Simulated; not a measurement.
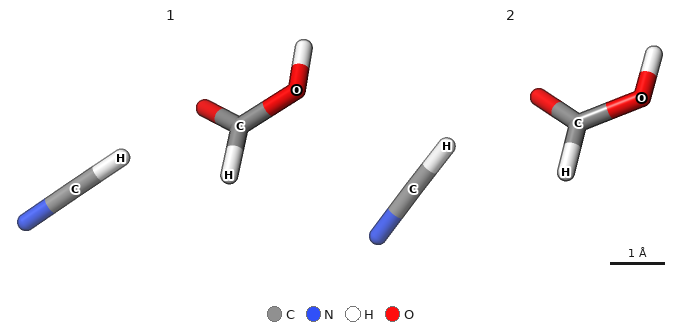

Two geometries of C2H3NO2 (coarse preliminary run), drawn at one scale. One is the start of a relaxation, the other its converged end. Style: stick. Shown from a free direction.

Method: RKS PBE-D4/def2-SVP. Set-up: force threshold 0.03 eV/Å; at most 250 steps.

> Which one is relaxed?

Structure 1 is the relaxed one. The largest move after the best rigid fit is that of an H atom, 0.36 Å. By element the largest moves are H 0.36 Å, N 0.34 Å, O 0.31 Å, C 0.08 Å. Near-neighbour distances that change, for instance: C–H 1.061 → 1.100 Å, C–N 1.139 → 1.168 Å, C–O 1.316 → 1.338 Å, C–O 1.196 → 1.216 Å. Bond angles that change, for instance: C–O–H 111.3° → 106.8°. After 9 accepted moves (11 points after the start) the energy has fallen by 0.156 eV. The largest force component goes from 3.2 to 0.02 eV/Å. The line search rejected the trial steps at points 5, 10 of the run, counted from 0. Cost: 3 s on 4 threads of AMD EPYC 9R45 96-Core (shared host).

Limits of the set-up: the start holds two separate molecules, 2.2 Å apart at their closest, whose relative position is a soft coordinate.
